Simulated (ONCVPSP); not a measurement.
## W: pseudopotential generation

- system: tungsten (W, Z = 74), core [Kr] 4d10 4f14, reference valence 5s2 5p6 5d3 (an ion of charge +3), valence charge 14.
- method: ONCV potential, PBE, fully relativistic, made with ONCVPSP 4.0.1

### Input file
```
# ATOM AND REFERENCE CONFIGURATION
# atsym  z   nc   nv     iexc    psfile
  W 74.00   10    3        4      upf
#
#   n    l    f
    1    0    2.00
    2    0    2.00
    2    1    6.00
    3    0    2.00
    3    1    6.00
    3    2   10.00
    4    0    2.00
    4    1    6.00
    4    2   10.00
    4    3   14.00
    5    0    2.00
    5    1    6.00
    5    2    3.00
#
# PSEUDOPOTENTIAL AND OPTIMIZATION
# lmax
    2
#
#   l,   rc,      ep,       ncon, nbas, qcut
    0    1.85    0.00    3    7    6.60
    1    1.30    0.00    4    8    7.30
    2    0.50    0.00    4    7   17.20
#
# LOCAL POTENTIAL
# lloc, lpopt,  rc(5),   dvloc0
    4    5    0.50    6.00
#
# VANDERBILT-KLEINMAN-BYLANDER PROJECTORs
# l, nproj, debl
    0    1    2.20
    1    3    0.50
    2    2    2.20
#
# MODEL CORE CHARGE
# icmod, fcfact, rcfact
    3    2.75    1.25
#
# LOG DERIVATIVE ANALYSIS
# epsh1, epsh2, depsh
   -5.00    5.00    0.04
#
# OUTPUT GRID
# rlmax, drl
    6.00    0.01
#
# TEST CONFIGURATIONS
# ncnf
    4
# nvcnf
#   n    l    f
    4
    5    0    2.00
    5    1    6.00
    5    2    4.00
    6    0    2.00
#
    4
    5    0    2.00
    5    1    6.00
    5    2    4.00
    6    0    1.00
#
    3
    5    0    2.00
    5    1    6.00
    5    2    4.00
#
    4
    5    0    2.00
    5    1    6.00
    5    2    5.00
    6    0    1.00
#
```

Hardware: 1 CPU thread, shared host.

Command:
```bash
oncvpspr.x < W.dat > W.out
```

### Log (extracts)
```
ONCVPSP  (Optimized Norm-Conservinng Vanderbilt PSeudopotential)
relativistic version 4.0.1

#   n    l    f        energy (Ha)
    1    0    2.00    -2.5514751D+03
    2    0    2.00    -4.4095362D+02
    2    1    6.00    -3.7195358D+02    -4.2167164D+02
    3    0    2.00    -1.0236857D+02
    3    1    6.00    -8.3040906D+01    -9.3792087D+01
    3    2   10.00    -6.6284554D+01    -6.8622232D+01
    4    0    2.00    -2.1965141D+01
    4    1    6.00    -1.5918524D+01    -1.8409727D+01
    4    2   10.00    -9.6260058D+00    -1.0084961D+01
    4    3   14.00    -2.2468693D+00    -2.3292130D+00
    5    0    2.00    -3.9595468D+00
    5    1    6.00    -2.5353553D+00    -2.9024681D+00
    5    2    3.00    -1.1282493D+00    -1.1634778D+00

Reference configufation results
  iterations    25
  all-electron total energy (Ha)   -1.61640383D+04

Begin loop to  construct optimized pseudo wave functions
and semi-local pseudopoentials for all angular momenta

Calculating optimized projector #   1

 for l=   0

    Fraction of norm inside rc  0.973024
    Optimizing pswf for qcut=   6.61 a_B^-1,  ecut=  21.84 Ha
    Residual kinetic energy error=  2.04D-06 Ha

    Energy error per electron        Cutoff
         Ha          eV             Ha
         0.01000     0.27211        9.49
         0.00100     0.02721       14.37
         0.00010     0.00272       17.50
         0.00001     0.00027       19.89

WARNING wellstate: negative energy specified for n= 6 l=  1
WARNING scattering state with energy  0.25000000
WARNING will be used for the first projector

   Wellstate for l =  1  n =  7 kap= -2
     eigenvalue =   0.2500
     asymptotic potential =   0.7500
     half-point radius =  3.1585

   Wellstate for l =  1  n =  8 kap= -2
     eigenvalue =   0.7500
     asymptotic potential =   1.2500
     half-point radius =  4.6995

Calculating optimized projector #   1

 for l=   1

    Fraction of norm inside rc  0.573352
    Optimizing pswf for qcut=   7.31 a_B^-1,  ecut=  26.74 Ha
    Residual kinetic energy error=  1.23D-03 Ha

    Energy error per electron        Cutoff
         Ha          eV             Ha
         0.01000     0.27211       20.15
         0.00100     0.02721       27.83
         0.00010     0.00272      107.21
         0.00001     0.00027      127.32

Calculating optimized projector #   2

 for l=   1

    Fraction of norm inside rc  0.031790
    Optimizing pswf for qcut=   7.31 a_B^-1,  ecut=  26.74 Ha
    Residual kinetic energy error=  2.72D-04 Ha

    Energy error per electron        Cutoff
         Ha          eV             Ha
         0.01000     0.27211        8.89
         0.00100     0.02721       22.80
         0.00010     0.00272       31.59
         0.00001     0.00027       80.90

Calculating optimized projector #   3

 for l=   1

    Fraction of norm inside rc  0.025389
    Optimizing pswf for qcut=   7.31 a_B^-1,  ecut=  26.74 Ha
    Residual kinetic energy error=  2.86D-04 Ha

    Energy error per electron        Cutoff
         Ha          eV             Ha
         0.01000     0.27211        8.77
         0.00100     0.02721       22.85
         0.00010     0.00272       36.34
         0.00001     0.00027       81.12

   Wellstate for l =  1  n =  7 kap=  1
     eigenvalue =  -2.4025

   Wellstate for l =  1  n =  8 kap=  1
     eigenvalue =   0.7176

Calculating optimized projector #   1

 for l=   1

    Fraction of norm inside rc  0.668210
    Optimizing pswf for qcut=   7.31 a_B^-1,  ecut=  26.74 Ha
    Residual kinetic energy error=  1.60D-03 Ha

    Energy error per electron        Cutoff
         Ha          eV             Ha
         0.01000     0.27211       19.97
         0.00100     0.02721       33.46
         0.00010     0.00272      112.83
         0.00001     0.00027      133.15

Calculating optimized projector #   2

 for l=   1

    Fraction of norm inside rc  0.030483
    Optimizing pswf for qcut=   7.31 a_B^-1,  ecut=  26.74 Ha
    Residual kinetic energy error=  4.03D-04 Ha

    Energy error per electron        Cutoff
         Ha          eV             Ha
         0.01000     0.27211        8.91
         0.00100     0.02721       23.55
         0.00010     0.00272       41.62
         0.00001     0.00027       82.91

Calculating optimized projector #   3

 for l=   1

    Fraction of norm inside rc  0.023812
    Optimizing pswf for qcut=   7.31 a_B^-1,  ecut=  26.74 Ha
    Residual kinetic energy error=  4.10D-04 Ha

    Energy error per electron        Cutoff
         Ha          eV             Ha
         0.01000     0.27211        8.97
         0.00100     0.02721       23.57
         0.00010     0.00272       40.74
         0.00001     0.00027       82.67

   Wellstate for l =  2  n =  7 kap= -3
     eigenvalue =   1.0718
     asymptotic potential =   1.5718
     half-point radius =  3.0804

Calculating optimized projector #   1

 for l=   2

    Fraction of norm inside rc  0.031031
    Optimizing pswf for qcut=  17.18 a_B^-1,  ecut= 147.56 Ha
    Residual kinetic energy error=  5.53D-04 Ha

    Energy error per electron        Cutoff
         Ha          eV             Ha
         0.01000     0.27211      110.71
         0.00100     0.02721      140.53
         0.00010     0.00272      174.88
         0.00001     0.00027      479.71

Calculating optimized projector #   2

 for l=   2

    Fraction of norm inside rc  0.006685
    Optimizing pswf for qcut=  17.18 a_B^-1,  ecut= 147.56 Ha
    Residual kinetic energy error=  1.61D-04 Ha

    Energy error per electron        Cutoff
         Ha          eV             Ha
         0.01000     0.27211       91.04
         0.00100     0.02721      124.89
         0.00010     0.00272      152.82
         0.00001     0.00027      176.58

   Wellstate for l =  2  n =  7 kap=  2
     eigenvalue =   1.0365

Calculating optimized projector #   1

 for l=   2

    Fraction of norm inside rc  0.032258
    Optimizing pswf for qcut=  17.18 a_B^-1,  ecut= 147.56 Ha
    Residual kinetic energy error=  9.82D-04 Ha

    Energy error per electron        Cutoff
         Ha          eV             Ha
         0.01000     0.27211      116.16
         0.00100     0.02721      147.33
         0.00010     0.00272      252.13
         0.00001     0.00027      569.49

Calculating optimized projector #   2

 for l=   2

    Fraction of norm inside rc  0.006682
    Optimizing pswf for qcut=  17.18 a_B^-1,  ecut= 147.56 Ha
    Residual kinetic energy error=  2.62D-04 Ha

    Energy error per electron        Cutoff
         Ha          eV             Ha
         0.01000     0.27211       95.18
         0.00100     0.02721      130.13
         0.00010     0.00272      158.80
         0.00001     0.00027      221.01

Construct Vanderbilt / Kleinmman-Bylander projectors

B matrix Hermiticity error, ll=  1  kap= -2
   1   2   -2.8620D-04
   1   3    3.1419D-04
   2   3    1.4963D-05

  Orthonormal projector coefficients  6.6070E+01  2.1007E+01  2.1438E+00

B matrix Hermiticity error, ll=  1  kap=  1
   1   2   -3.5568D-04
   1   3    3.7821D-04
   2   3    1.5866D-05

  Orthonormal projector coefficients  3.0362E+02  2.9264E+01  2.6734E+00

B matrix Hermiticity error, ll=  2  kap= -3
   1   2   -1.2828D-04

  Orthonormal projector coefficients  3.6820E+01  1.5011E+01

B matrix Hermiticity error, ll=  2  kap=  2
   1   2   -1.3471D-04

  Orthonormal projector coefficients  5.0557E+01  1.4880E+01
oncvpsp_r: lschvkbb convergence ERROR, n= 3  l= 2
```

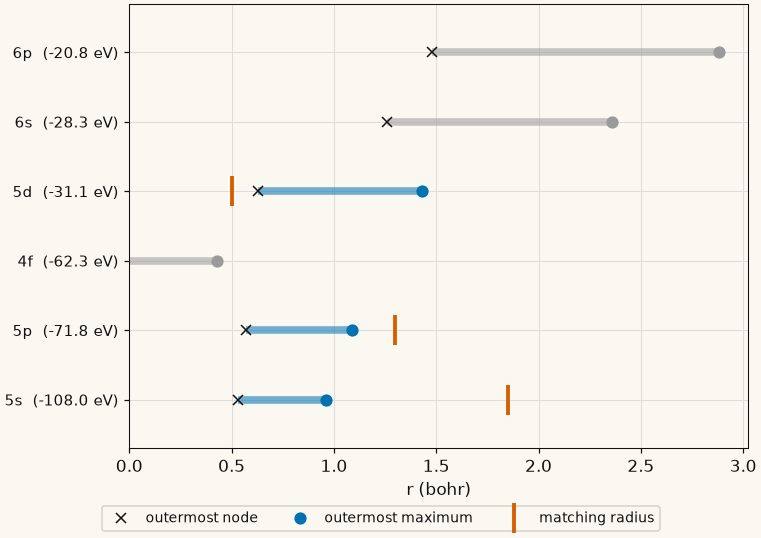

Fig. 1: Outer shells of the all-electron reference atom: each bar runs from the outermost node (or the nucleus) to the outermost maximum of u(r); the tick is the radius chosen for the pseudo-wave. Shells without a tick have no pseudo-wave of their own. Levels, nodes and maxima are from ld1.x, scalar-relativistic.

- Radii against the shells: 5s: 1.85 bohr, outside the maximum; 5p: 1.30 bohr, outside the maximum; 5d: 0.50 bohr, inside the outermost node.

### What the run reported

- outcome: ended with an error
- wall time: 4.3 s

### Diagnosis

The generator stopped with the message “oncvpsp_r: lschvkbb convergence ERROR, n= 3 l= 2”. In words: the bound-state solver with the separable projectors failed. The 5d radius (0.500 bohr) lies inside the outermost all-electron node (0.631 bohr). It was at work on the d channel when it stopped.
